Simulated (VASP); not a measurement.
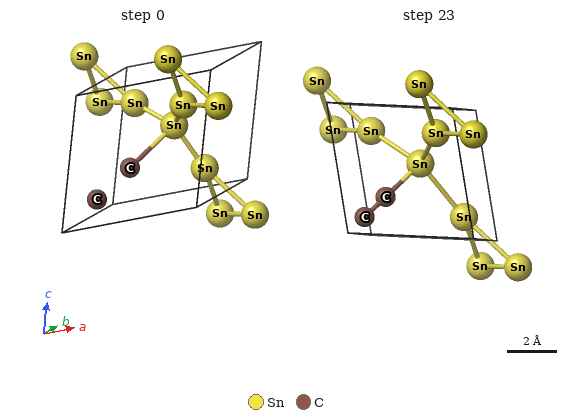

The structure of a crystal of Sn2C (a generated structure, set up in R3m) before (left) and after (right) a relaxation, at one scale.

Style: ball-and-stick. Shown: the cell of the calculation, slightly off an axis.

The run lets cell and atoms move.

Computed with Kohn-Sham DFT of a periodic cell, PBE, VASP PAW PBE potentials, recommended in VASP 6.6.1.

Input file:
```
PREC     = Normal         # precision mode
ENCUT    = 520            # plane-wave cutoff, eV
EDIFF    = 1E-4           # SCF threshold, eV
ISMEAR   = 0              # smearing method
SIGMA    = 0.15           # smearing width, eV
LREAL    = False          # projectors in reciprocal space
LASPH    = True           # aspherical terms in the spheres
NELM     = 60             # most SCF steps
ALGO     = Fast           # electronic algorithm
ISIF     = 3              # what is computed and relaxed
LWAVE    = False          # write WAVECAR
LCHARG   = False          # write CHGCAR
GGA      = PE             # functional
IBRION   = 2              # ionic algorithm
NSW      = 24             # ionic steps
EDIFFG   = -0.08          # ionic threshold
```

Launched with:
```bash
cat potpaw_PBE.64/Sn_d/POTCAR potpaw_PBE.64/C/POTCAR > POTCAR
mpirun -np 1 vasp_std > vasp.out
```

**What changed between the two?**

The relaxation stopped without meeting its thresholds, so the last structure isn't shown to be converged. Over 23 geometry steps the energy falls by 11.858 eV per cell of the calculation. The largest force component goes from 7.2 to 1.8 eV/Å. Pressure: 10.28 GPa at the start and −0.16 GPa at the end. A C atom moves most relative to the cell: 0.37 Å along [−1 −1 −1]. Largest moves by element: C 0.37 Å, Sn 0.33 Å. Cell: a = b = c 5.712 → 5.508 Å (−3.6 %), α 73.8° → 99.0°, β 73.8° → 99.0°, γ 73.8° → 99.0°. Volume −4.5 %. Some distances before and after: C–Sn 3.825 → 2.408 Å, Sn–Sn 2.307 → 3.060 Å, C–C 2.043 → 1.297 Å, C–Sn 2.739 → 2.151 Å. New bonds form, among them: C–C (2.04 → 1.30 Å), C–Sn (3.83 → 2.41 Å). The space group stays R3m (No. 160). At step 3 the optimiser overshot: the energy rose above the start, and later steps came back. It ran on 1 thread of Intel(R) Xeon(R) Platinum 8259CL CPU @ 2.50GHz (Skylake/Cascade Lake), with other jobs on the host.

Time and hardware: the PBE cell relaxation behind this (6 atoms in its input) lasted 6.6 min of wall time on one MPI rank of Intel Xeon Platinum 8259CL (Skylake/Cascade Lake). The machine was shared, so the time is rough.
